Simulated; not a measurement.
# Molecular dynamics of WH3ClOF2 (part 1 of 2)

The run: molecular dynamics of WH3ClOF2. Method and program: RKS PBE/def2-SVP.

One setting was made poor on purpose. It belongs to a series of runs on one base structure; here: dynamics from the start. Figures and captions count atoms from 1; the log counts them from 0 in places.

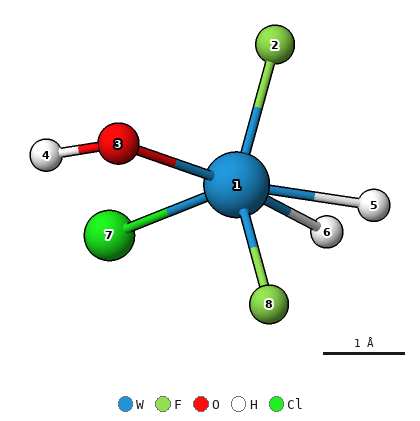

The input geometry (ball-and-stick view, seen at a tilt; atoms are numbered from 1 in the order of the input). Sticks mark near contacts.

Results in brief:

- outcome: finished
- mean temperature over the second half: 17363970 K
- trajectory: 40 steps, 160 fs
- ensemble: nvt_langevin
- temperature in the input: 300.0 K
- time step: 4.0 fs
- potential energy (last step): −21848.5633 eV
- mean-field energy (last step): −21848.5633 eV
- largest force (length of the vector) (last step): 1.518 eV/Å
- hardware: 2 threads of Arm Neoverse V2, 24 GiB of memory available, shared host
- wall time: 16 min (CPU time 33 min)
- peak memory: 0.19 GiB

Remarks:

A deliberately poor setting: time step. So short a trajectory is not equilibrated. The logged temperature at the start can lie below the typed one, since it is counted over all degrees of freedom. The temperature stays far from the 300 K of the thermostat over the second half: the run isn't equilibrated. The integration failed: the conserved energy drifts or the temperature runs away, so the later frames and the averages aren't results; the time step is too long for this system.

The input:
```yaml
crystal:
  periodic: [false, false, false]
  atoms:
    - { symbol: W, position_ang: [0.26996, 0.035366, 0.003862] }
    - { symbol: F, position_ang: [0.278912, 0.569092, 1.783087] }
    - { symbol: O, position_ang: [2.142735, -0.399749, -0.009351] }
    - { symbol: H, position_ang: [2.374234, -1.357633, -0.029755] }
    - { symbol: H, position_ang: [-1.204024, 1.069197, 0.0167] }
    - { symbol: H, position_ang: [-1.529843, 0.08638, -0.001566] }
    - { symbol: Cl, position_ang: [-0.111309, -2.248615, -0.024416] }
    - { symbol: F, position_ang: [0.276435, 0.624063, -1.758261] }
basis:
  gaussian: { orbitals: def2-SVP }
hamiltonian:
  xc: pbe
md:
  timestep: 4.0
  n_steps: 40
  ensemble: nvt_langevin
  temperature: 300.0
  initial_velocities: maxwell_boltzmann
  seed: 381750
  friction: 0.005
```

Run as:
```bash
dft run input.yaml --threads 2 --pin off --max-ram 3072MiB --backend cpu --events-out ev --progress --plain --runs-dir out
```

What the program printed:
```
Engine: dft, aarch64-unknown-linux-gnu
Functional definition: PBE
  parameter kappa = 0.804
  parameter beta = 0.06672455060314922
  exchange = pbe_x(kappa = kappa, mu = beta*pi^2/3)
  correlation = pbe_c(beta = beta)
1115 factors; their error is unknown
mean field evaluation 1: about -21852.1783 eV, gradient 6.9e1 eV
mean field evaluation 2: about -21679.0865 eV, gradient 2.5e2 eV
mean field evaluation 4: about -21858.5940 eV, gradient 3.4e1 eV
mean field evaluation 8: about -21860.7589 eV, gradient 3.0e-1 eV
mean field evaluation 16: about -21860.6876 eV, gradient 6.5e-3 eV
mean field -21860.68761946 eV, -803.3654523089 hartree, gradient 5.4e-5 eV, S^2 0.000000; 0 other end points of the search recorded, 0 dependent functions left out
the calculation of the forces begins
reference -21860.68768664 eV, -803.3654547778 hartree; 30, 30 occupied and 77, 77 virtual orbitals, 1115 factors
md step     0: t =     0.00 fs  T =   262.5 K  F+E_penalty+E_count = -21860.68761946 eV  E_kin = 0.271446 eV  (31 SCF iters)
these checks for a lower state are left out or cut short: starts, cluster_reference, orbital_swaps, neighbouring_geometries, increment
1115 factors; their error is unknown
mean field -21860.51807468 eV, -803.3592216531 hartree, gradient 1.6e-5 eV, S^2 0.000000; 0 other end points of the search recorded, 0 dependent functions left out
[... from here on the field's lines of each further geometry are left out, up to the last ...]
md step     1: t =     4.00 fs  T =   379.1 K  F+E_penalty+E_count = -21860.51807468 eV  E_kin = 0.391970 eV  (39 SCF iters)
md step     2: t =     8.00 fs  T =   245.8 K  F+E_penalty+E_count = -21859.11330724 eV  E_kin = 0.254143 eV  (38 SCF iters)
md step     3: t =    12.00 fs  T =  1066.3 K  F+E_penalty+E_count = -21860.30919001 eV  E_kin = 1.102630 eV  (39 SCF iters)
md step     4: t =    16.00 fs  T = 11809666.9 K  F+E_penalty+E_count = -21760.42979847 eV  E_kin = 12212.140282 eV  (47 SCF iters)
md step     5: t =    20.00 fs  T = 45933199.1 K  F+E_penalty+E_count = -21847.98069744 eV  E_kin = 47498.602177 eV  (389 SCF iters)
md step     6: t =    24.00 fs  T = 44137515.1 K  F+E_penalty+E_count = -21848.13766628 eV  E_kin = 45641.721262 eV  (973 SCF iters)
md step     7: t =    28.00 fs  T = 42413419.0 K  F+E_penalty+E_count = -21848.34953812 eV  E_kin = 43858.867982 eV  (337 SCF iters)
md step     8: t =    32.00 fs  T = 40752647.6 K  F+E_penalty+E_count = -21848.22253893 eV  E_kin = 42141.497487 eV  (311 SCF iters)
md step     9: t =    36.00 fs  T = 39142558.8 K  F+E_penalty+E_count = -21847.96222510 eV  E_kin = 40476.536838 eV  (293 SCF iters)
md step    10: t =    40.00 fs  T = 37599604.3 K  F+E_penalty+E_count = -21848.09013768 eV  E_kin = 38880.998493 eV  (338 SCF iters)
md step    11: t =    44.00 fs  T = 36129269.7 K  F+E_penalty+E_count = -21848.42342028 eV  E_kin = 37360.554915 eV  (329 SCF iters)
md step    12: t =    48.00 fs  T = 34707945.5 K  F+E_penalty+E_count = -21848.50802442 eV  E_kin = 35890.791938 eV  (350 SCF iters)
md step    13: t =    52.00 fs  T = 33352540.6 K  F+E_penalty+E_count = -21848.38698371 eV  E_kin = 34489.194854 eV  (301 SCF iters)
md step    14: t =    56.00 fs  T = 32028941.8 K  F+E_penalty+E_count = -21848.31408641 eV  E_kin = 33120.487864 eV  (334 SCF iters)
md step    15: t =    60.00 fs  T = 30750496.6 K  F+E_penalty+E_count = -21848.47788612 eV  E_kin = 31798.473220 eV  (327 SCF iters)
md step    16: t =    64.00 fs  T = 29548917.1 K  F+E_penalty+E_count = -21848.52872754 eV  E_kin = 30555.943933 eV  (354 SCF iters)
md step    17: t =    68.00 fs  T = 28387679.0 K  F+E_penalty+E_count = -21848.54896405 eV  E_kin = 29355.130826 eV  (454 SCF iters)
md step    18: t =    72.00 fs  T = 27266163.6 K  F+E_penalty+E_count = -21848.53230369 eV  E_kin = 28195.394187 eV  (347 SCF iters)
md step    19: t =    76.00 fs  T = 26197369.7 K  F+E_penalty+E_count = -21848.58844959 eV  E_kin = 27090.175822 eV  (389 SCF iters)
md step    20: t =    80.00 fs  T = 25170309.7 K  F+E_penalty+E_count = -21848.49417573 eV  E_kin = 26028.113627 eV  (309 SCF iters)
md step    21: t =    84.00 fs  T = 24177022.2 K  F+E_penalty+E_count = -21848.47834574 eV  E_kin = 25000.974908 eV  (276 SCF iters)
md step    22: t =    88.00 fs  T = 23233250.4 K  F+E_penalty+E_count = -21848.47883965 eV  E_kin = 24025.039352 eV  (211 SCF iters)
md step    23: t =    92.00 fs  T = 22318064.0 K  F+E_penalty+E_count = -21848.60069860 eV  E_kin = 23078.663467 eV  (216 SCF iters)
md step    24: t =    96.00 fs  T = 21451656.4 K  F+E_penalty+E_count = -21848.53694158 eV  E_kin = 22182.728660 eV  (412 SCF iters)
md step    25: t =   100.00 fs  T = 20614049.2 K  F+E_penalty+E_count = -21848.39642877 eV  E_kin = 21316.575833 eV  (401 SCF iters)
md step    26: t =   104.00 fs  T = 19811821.6 K  F+E_penalty+E_count = -21848.28244804 eV  E_kin = 20487.008301 eV  (283 SCF iters)
md step    27: t =   108.00 fs  T = 19018219.5 K  F+E_penalty+E_count = -21848.23002495 eV  E_kin = 19666.360293 eV  (229 SCF iters)
md step    28: t =   112.00 fs  T = 18264407.2 K  F+E_penalty+E_count = -21848.19445398 eV  E_kin = 18886.858046 eV  (275 SCF iters)
md step    29: t =   116.00 fs  T = 17550984.2 K  F+E_penalty+E_count = -21848.14869484 eV  E_kin = 18149.121568 eV  (248 SCF iters)
md step    30: t =   120.00 fs  T = 16870162.5 K  F+E_penalty+E_count = -21848.14061318 eV  E_kin = 17445.097498 eV  (323 SCF iters)
md step    31: t =   124.00 fs  T = 16207380.3 K  F+E_penalty+E_count = -21848.16811623 eV  E_kin = 16759.727637 eV  (332 SCF iters)
md step    32: t =   128.00 fs  T = 15572543.0 K  F+E_penalty+E_count = -21848.24989904 eV  E_kin = 16103.255142 eV  (269 SCF iters)
md step    33: t =   132.00 fs  T = 14953183.1 K  F+E_penalty+E_count = -21848.24810716 eV  E_kin = 15462.787406 eV  (309 SCF iters)
md step    34: t =   136.00 fs  T = 14361734.4 K  F+E_penalty+E_count = -21848.22744857 eV  E_kin = 14851.182154 eV  (244 SCF iters)
md step    35: t =   140.00 fs  T = 13794662.4 K  F+E_penalty+E_count = -21848.15127566 eV  E_kin = 14264.784365 eV  (212 SCF iters)
md step    36: t =   144.00 fs  T = 13250628.5 K  F+E_penalty+E_count = -21848.17990368 eV  E_kin = 13702.209789 eV  (209 SCF iters)
md step    37: t =   148.00 fs  T = 12732876.1 K  F+E_penalty+E_count = -21848.29787866 eV  E_kin = 13166.812443 eV  (208 SCF iters)
md step    38: t =   152.00 fs  T = 12232551.1 K  F+E_penalty+E_count = -21848.45385953 eV  E_kin = 12649.436370 eV  (214 SCF iters)
md step    39: t =   156.00 fs  T = 11755296.3 K  F+E_penalty+E_count = -21848.52045386 eV  E_kin = 12155.916672 eV  (294 SCF iters)
the calculation of the forces begins
reference -21848.56329989 eV, -802.9198917827 hartree; 30, 30 occupied and 77, 77 virtual orbitals, 1115 factors
1115 factors; their error is unknown
mean field evaluation 1408: about -21848.5632 eV, gradient 3.3e-10 eV
mean field evaluation 1440: about -21848.5632 eV, gradient 1.3e-5 eV
mean field evaluation 1472: about -21848.5632 eV, gradient 9.1e-4 eV
mean field evaluation 1504: about -21848.5497 eV, gradient 9.2e-1 eV
mean field evaluation 1536: about -21825.2617 eV, gradient 4.8e1 eV
mean field evaluation 1568: about -21848.5632 eV, gradient 2.2e-4 eV
mean field -21848.56320862 eV, -802.9198884287 hartree, gradient 3.3e-10 eV, S^2 0.000000; 9 other end points of the search recorded, 0 dependent functions left out
the calculation of the forces begins
reference -21848.56329989 eV, -802.9198917827 hartree; 30, 30 occupied and 77, 77 virtual orbitals, 1115 factors
md step    40: t =   160.00 fs  T = 11302575.9 K  F+E_penalty+E_count = -21848.56320862 eV  E_kin = 11687.767632 eV  (739 SCF iters)
```

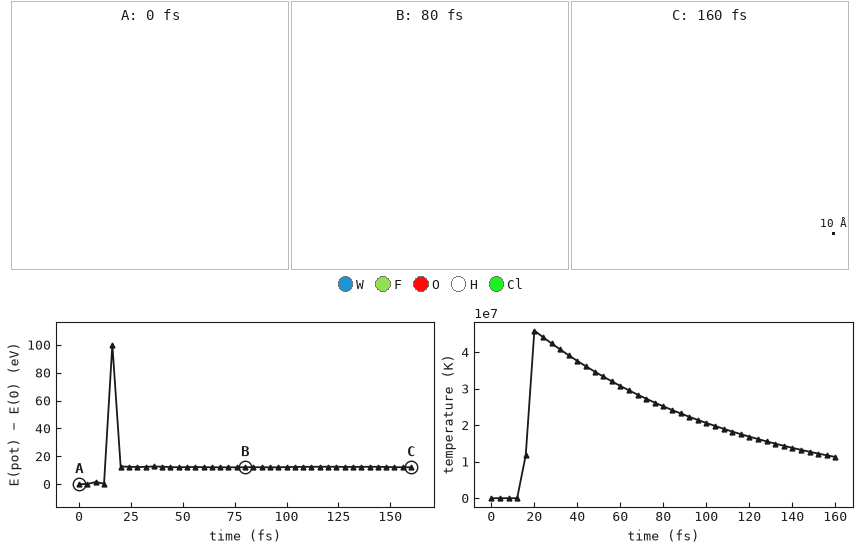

Frames of the molecular dynamics (ball-and-stick, seen at a tilt) above the curves, on which the letters mark them. The trajectory kept here has 41 frames over 160 fs. The temperature starts at 262 K, ranges from 246 to 45933199 K and averages 17363970 K over the second half. The potential energy ends 12.124 eV above its first value. After an unweighted best fit of the last frame on the first, the root-mean-square displacement is 1022.82 Å, and H4 has moved furthest (2700.85 Å).

```
Total energy: -21848.56329989 eV, -802.9198917827 hartree
Atom 0 at     0.134223     0.043628    -0.017377 Å, force    -0.737229     1.182065     0.603338 eV/Å
Atom 1 at     0.695854     0.737794     1.611190 Å, force    -0.499213     0.048332    -0.185681 eV/Å
Atom 2 at     9.537846   191.501141    15.776701 Å, force    -0.000003    -0.000012    -0.000043 eV/Å
Atom 3 at  -119.609068 -3048.805010  -256.998683 Å, force    -0.000000     0.000000    -0.000003 eV/Å
Atom 4 at    -0.955451     1.169996    -0.840873 Å, force     0.661227    -0.439829     0.314891 eV/Å
Atom 5 at    -1.512112    -0.347459    -0.355545 Å, force     0.477246    -0.224294     0.289063 eV/Å
Atom 6 at     0.355315    -2.177114     0.188680 Å, force    -0.300699    -0.797580    -0.083365 eV/Å
Atom 7 at     1.376601     0.312159    -1.338095 Å, force     0.398671     0.231317    -0.938200 eV/Å
Dipole moment:     1.211102    40.641001     3.557707 e Å
```

Trajectory as extended XYZ (Å, eV, eV/Å), 25 of the 41 frames kept, from step=0 to step=40:
```
8
Properties=species:S:1:pos:R:3:forces:R:3 step=0 time_fs=0.0 energy=-21860.68762 temperature=262.5
W     0.2700    0.0354    0.0039    0.0052  -0.0080  -0.0056
F     0.2789    0.5691    1.7831   -0.0055   0.0020  -0.0003
O     2.1427   -0.3997   -0.0094    0.0003  -0.0055   0.0002
H     2.3742   -1.3576   -0.0298   -0.0003   0.0115   0.0029
H    -1.2040    1.0692    0.0167    0.0036   0.0019   0.0033
H    -1.5298    0.0864   -0.0016    0.0065   0.0005   0.0025
Cl   -0.1113   -2.2486   -0.0244   -0.0052  -0.0005  -0.0033
F     0.2764    0.6241   -1.7583   -0.0046  -0.0020   0.0003
8
Properties=species:S:1:pos:R:3:forces:R:3 step=2 time_fs=8.0 energy=-21859.11331 temperature=245.8
W     0.2599    0.0325    0.0167    0.9653  -0.6374  -1.4584
F     0.2968    0.6370    1.7561   -0.2040   0.0596   0.5855
O     2.1404   -0.3562   -0.0110    0.1682  -4.2269  -0.2009
H     2.4178   -1.7074   -0.0835   -1.1801   4.4383   0.1847
H    -1.1135    1.1342   -0.0454   -0.3380  -0.1405  -0.2676
H    -1.5343    0.0612   -0.2867    0.3418   0.2236   0.5222
Cl   -0.0938   -2.2731   -0.0337    0.1255   0.3801   0.1157
F     0.3019    0.6232   -1.7650    0.1212  -0.0968   0.5188
8
Properties=species:S:1:pos:R:3:forces:R:3 step=3 time_fs=12.0 energy=-21860.30919 temperature=1066.3
W     0.2551    0.0299    0.0224   -0.7870   0.6341  -1.6610
F     0.2997    0.6716    1.7503   -0.1979  -0.0362   0.4709
O     2.1398   -0.3616   -0.0108    0.1312  -3.3533  -0.1626
H     2.3102   -1.4398   -0.0754   -0.3821   3.1515   0.1052
H    -1.1482    1.1862   -0.1133    0.2383  -0.7440  -0.0883
H    -1.5653    0.0644   -0.3514    0.6983   0.1792   0.6035
Cl   -0.0854   -2.2815   -0.0370    0.0377   0.3363   0.1743
F     0.3138    0.6152   -1.7606    0.2614  -0.1676   0.5578
8
Properties=species:S:1:pos:R:3:forces:R:3 step=5 time_fs=20.0 energy=-21847.98070 temperature=45933199.1
W     0.2453    0.0283    0.0290   -1.8675  -0.8151  -0.3674
F     0.2902    0.7390    1.7497    0.3799   0.0016   0.3104
O     2.4261    7.0146    0.6068   -0.0068  -0.0249  -0.0027
H    -2.5899 -118.3695   -9.8674    0.0000   0.0000   0.0000
H    -1.1109    1.0210   -0.2387    0.1794   1.1041   0.3735
H    -1.4565    0.1096   -0.2757    0.0830  -1.0705   0.2098
Cl   -0.0706   -2.2875   -0.0391    0.3600   0.6943   0.1805
F     0.3499    0.5889   -1.7349    0.8720   0.1105  -0.7041
8
Properties=species:S:1:pos:R:3:forces:R:3 step=7 time_fs=28.0 energy=-21848.34954 temperature=42413419.0
W     0.2324    0.0250    0.0329   -2.2822   0.1858   0.6074
F     0.2702    0.7985    1.7570    0.5856  -0.3842  -0.4268
O     2.9776   21.4110    1.7973   -0.0001  -0.0014  -0.0001
H   -11.7312 -346.7693  -28.9670    0.0000   0.0000   0.0000
H    -0.9647    1.2337   -0.1461    0.3815  -0.2834   0.2072
H    -1.3910   -0.2749   -0.0660    0.0194  -0.0596   0.0908
Cl   -0.0507   -2.2854   -0.0330    0.4600   0.4915   0.1291
F     0.4182    0.5573   -1.7265    0.8357   0.0513  -0.6076
```
